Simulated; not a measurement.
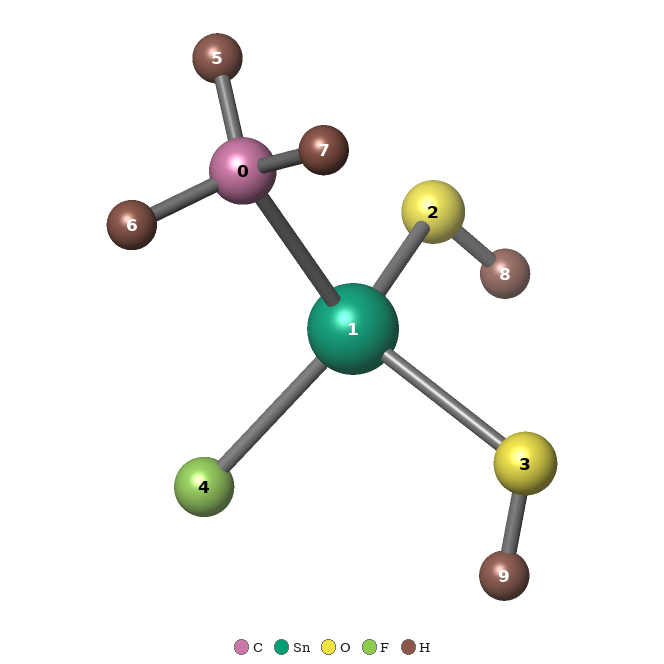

The structure as it stands in the input. Atoms are numbered from 0, in the order of the input.

Input file:

```yaml
crystal:
  periodic: [false, false, false]
  atoms:
    - {symbol: C, position_ang: [-1.524836, -0.434195, -0.589459]}
    - {symbol: Sn, position_ang: [0.317107, 0.220472, 0.191586]}
    - {symbol: O, position_ang: [0.666274, -0.623555, 1.907951]}
    - {symbol: O, position_ang: [1.886417, -0.010247, -0.943091]}
    - {symbol: F, position_ang: [0.323245, 2.122462, 0.483959]}
    - {symbol: H, position_ang: [-2.101930, -0.891536, 0.212624]}
    - {symbol: H, position_ang: [-2.059293, 0.423498, -0.994811]}
    - {symbol: H, position_ang: [-1.337840, -1.162180, -1.377502]}
    - {symbol: H, position_ang: [1.572929, -0.518828, 2.208120]}
    - {symbol: H, position_ang: [2.341027, 0.822810, -1.096478]}
basis:
  gaussian: {orbitals: def2-SVP}
hamiltonian: {xc: {name: r2SCAN}}
md: {timestep: 0.5 fs, n_steps: 50, ensemble: nvt_nose_hoover, temperature: 1000, initial_velocities: maxwell_boltzmann, seed: 363}
```

Command:

```sh
dft run in.yaml --threads 4 --pin off --events-out ev --progress --plain --max-ram 10444MiB
```

Result (its end):

```
mean field -13754.30020729 eV, -505.4612096182 hartree, gradient 1.3e-5 eV, S^2 0.000000; 1 other end points of the search recorded, 0 dependent functions left out
the calculation of the forces begins
reference -13754.30021916 eV, -505.4612100547 hartree; 29, 29 occupied and 78, 78 virtual orbitals, 1173 factors
md step    50: t =    25.00 fs  T =   834.6 K  F+E_penalty+E_count = -13754.30020729 eV  E_kin = 0.863023 eV  conserved = -13753.45195164 eV  (31 SCF iters)
Total energy: -13754.30021916 eV, -505.4612100547 hartree
Atom 0 at    -1.435389    -0.545037    -0.691283 Å, force     0.763274    -0.168636    -0.311033 eV/Å
Atom 1 at     0.322725     0.227389     0.208056 Å, force     0.033180    -0.008759     0.100269 eV/Å
Atom 2 at     0.592196    -0.634685     2.011173 Å, force    -0.114920     0.319426    -1.096072 eV/Å
Atom 3 at     1.774635    -0.030245    -1.133826 Å, force    -0.334843    -0.810342     0.608465 eV/Å
Atom 4 at     0.408818     2.167486     0.549450 Å, force    -0.063636    -0.589431    -0.036545 eV/Å
Atom 5 at    -1.838832    -1.367950    -0.124062 Å, force    -0.216470    -0.467489     0.588611 eV/Å
Atom 6 at    -2.166231     0.243768    -0.780373 Å, force    -0.447497     0.425291    -0.340393 eV/Å
Atom 7 at    -1.056741    -0.942149    -1.646368 Å, force    -0.315464     0.275371    -0.119245 eV/Å
Atom 8 at     1.017487     0.103648     2.452766 Å, force     0.415629     0.219851     0.807245 eV/Å
Atom 9 at     2.068858     0.788128    -1.521684 Å, force     0.280747     0.804716    -0.201303 eV/Å
Dipole moment:    -0.284921     0.028502    -0.230647 e Å
```

The calculation finished and met its thresholds.

Run time: the calculation behind this (10 atoms in its input) took 1.9 min on 4 threads of Arm Neoverse V1. The host was shared, and the program was a development build.
